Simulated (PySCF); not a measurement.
**C3H7FO2Si: density, localisation and related maps**

Input file:

```
{"job": {"kind": "nmr", "xc": "PBE0", "basis": "pcSseg-1", "pop": false}, "charge": 0, "multiplicity": 1}
O     -0.267300    -1.550600     0.567100
C     -0.123800    -0.551900    -0.051000
C      1.269000     0.007100    -0.305400
C      2.371500    -1.030700    -0.086700
F      3.661300    -0.434300    -0.288100
O     -1.138200     0.272300    -0.338800
Si    -2.772800     0.326900    -0.077300
H      1.534700     0.882900     0.323200
H      1.322800     0.359400    -1.375000
H      2.334700    -1.895100    -0.788000
H      2.299800    -1.361000     0.966900
H     -2.948300     1.704200    -0.257400
H     -3.410500    -0.396500    -1.187700
H     -3.195000    -0.280400     1.178000
```

Command:

```sh
OMP_NUM_THREADS=1 python probes_run.py task.json out
```

Geometry: GFN2-xTB, MD frame at 250 fs, 200 K.

Theory: PBE0/pcSseg-1, SCF density, gas phase, non-relativistic (PySCF 2.14.0).

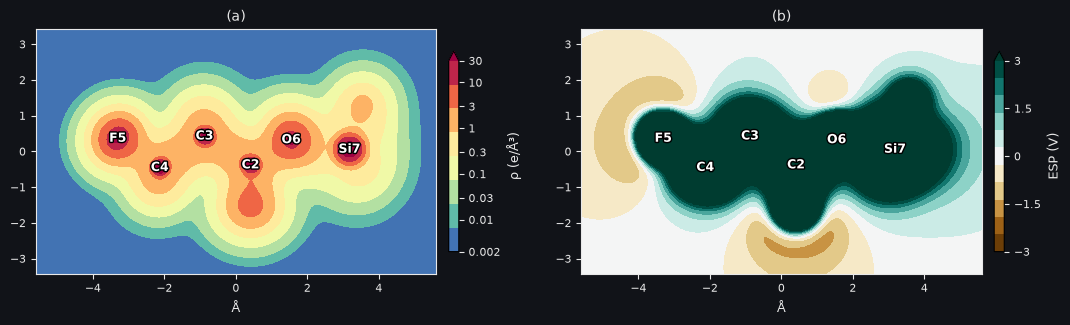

Figure 1. (a) total electron density; (b) molecular electrostatic potential on the plane of atoms C3, C4 and F5.

Q: What do the fields say about this system?

A:
- The section cuts through C, F, O and Si sites.
- C–F (1.44 Å): ρ is about 1.8 e/Å³ halfway, with its minimum of 1.5 e/Å³ about 0.5 Å from C.
- C–C (1.52 Å): the density is about 1.7 e/Å³ at the midpoint.
- Si–O (1.66 Å): ρ is about 1 e/Å³ halfway.
- C–O (1.34 Å): ρ is about 2.4 e/Å³ halfway.
- In this plane, outside the dense part of the molecule, the potential is most negative (−1.5 V) near O1, which lies off the plane.

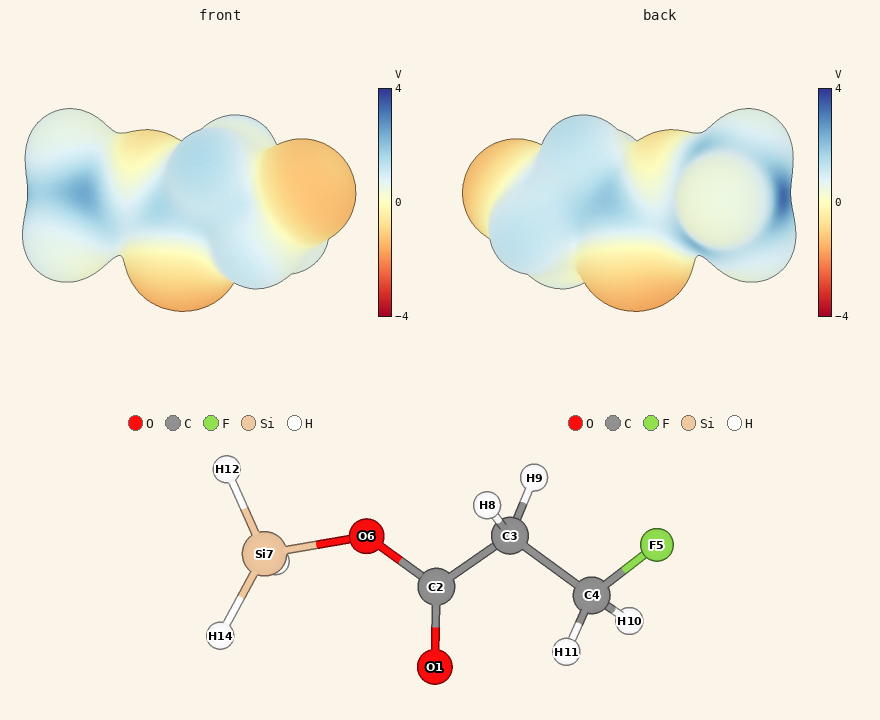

Figure 2. The electrostatic potential painted on the density surface at 0.004 e/bohr³, seen from the front and from behind; red is negative and blue positive. The bare structure is drawn below in the same view.

Q: Where is the surface potential most negative and most positive?

A: The most negative region (about −1.5 V) lies over O1, the most positive (about +2.9 V) over Si7. O1 is a likely acceptor of a hydrogen bond.

Q: What dipole moment does the calculation give?

A: Its dipole moment is 2.62 D.

The PBE0/pcSseg-1 NMR shielding run behind this (14 atoms in its input) needed 33 s on one thread of Arm Neoverse N1, with a peak memory of 0.73 GiB. The host was shared, so the time is rough.
